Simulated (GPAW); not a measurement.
# Where the electrons go in ZrIr₃

ZrIr₃ in the cubic space group Pm3̄m, with a = 3.970 Å. The map shows the electron density less that of free, spherical, neutral atoms set at the same places, in a plane through an Ir atom and its nearest neighbour. It comes from a PBE density from GPAW (a 450 eV cutoff and 6 × 6 × 6 k-points). The geometry is the one relaxed with PBE. Red marks more electrons than in the free atoms, blue fewer; grey discs hide the 0.65 Å about each nucleus in or near the plane.

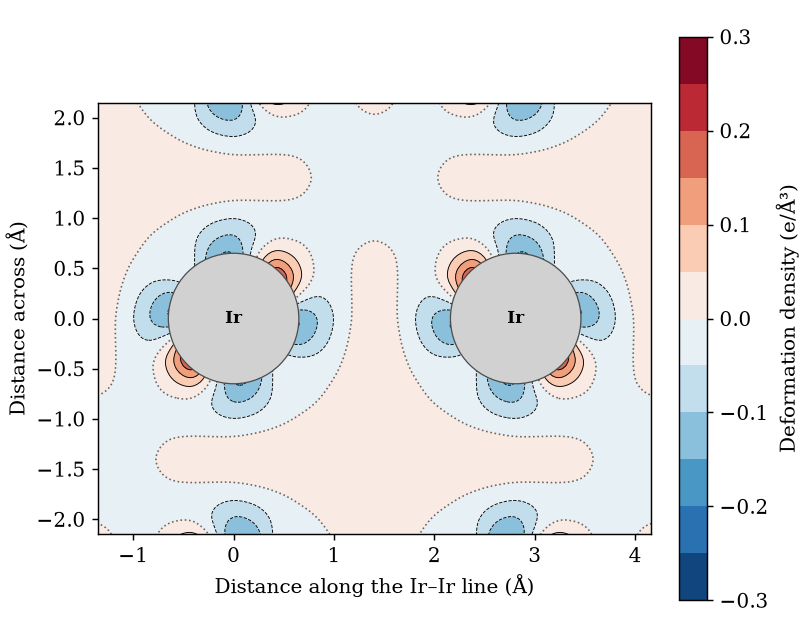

The two atoms are 2.81 Å apart, and the deformation density between them is highest about halfway, at 0.033 e/Å³. There is no strong ridge between the nuclei, as is usual for metals, whose bonding electrons are spread over the whole crystal. Counted over the region closer to an atom than to any other, the charges are Ir −0.06 e and Zr +0.16 e (positive where electrons were lost). In the whole cell, more than half an ångström from the nuclei, the deformation density runs from −0.209 to 0.281 e/Å³. The structure is taken as given: this run doesn't tell whether it is the form that the compound takes at room conditions.

Values given without a source come from calculations.

The run (GPAW, SCF and density, PBE, ZrIr3, 4 atoms, k-mesh 6×6×6, cutoff 450 eV) took 20 s on 4 MPI ranks of Arm Neoverse N1, shared host.
